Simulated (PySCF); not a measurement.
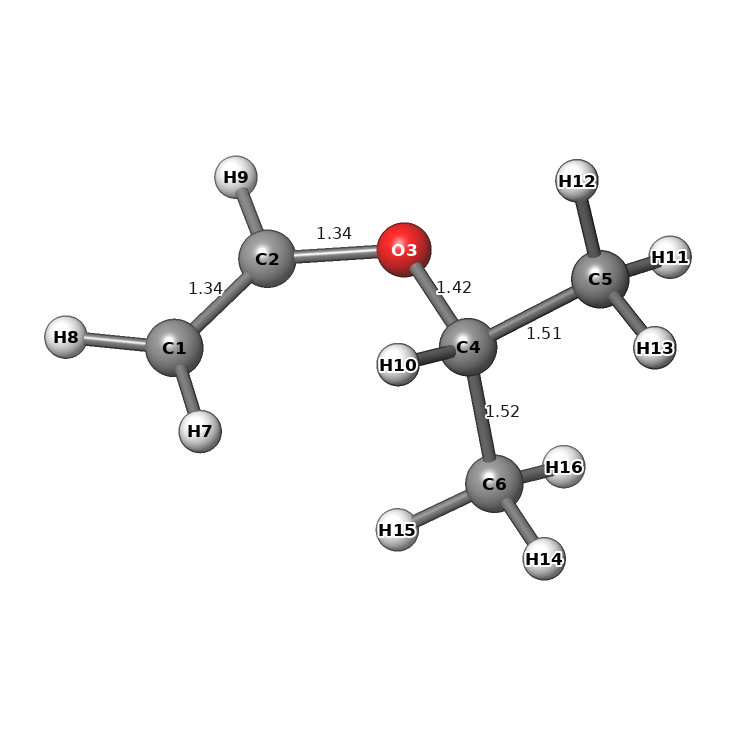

Bond lengths are marked in Å; every bond is drawn as one stick. The geometry was computed by an optimisation with PBE0-D3(BJ)/def2-SVP. No frequency run is at hand to confirm it as a minimum.

### Which of the marked bonds are single, double, triple or aromatic?

C1–C2 double; C2–O3 single; O3–C4 single; C4–C5 single; C4–C6 single.

### Write the SMILES.

C=COC(C)C

Time and hardware: the PBE0-D3(BJ)/def2-SVP geometry optimisation behind this (16 atoms in its input) needed 46 s of wall time on one thread of Arm Neoverse V1, with a peak memory of 0.57 GiB. The host was shared, so the time is rough.
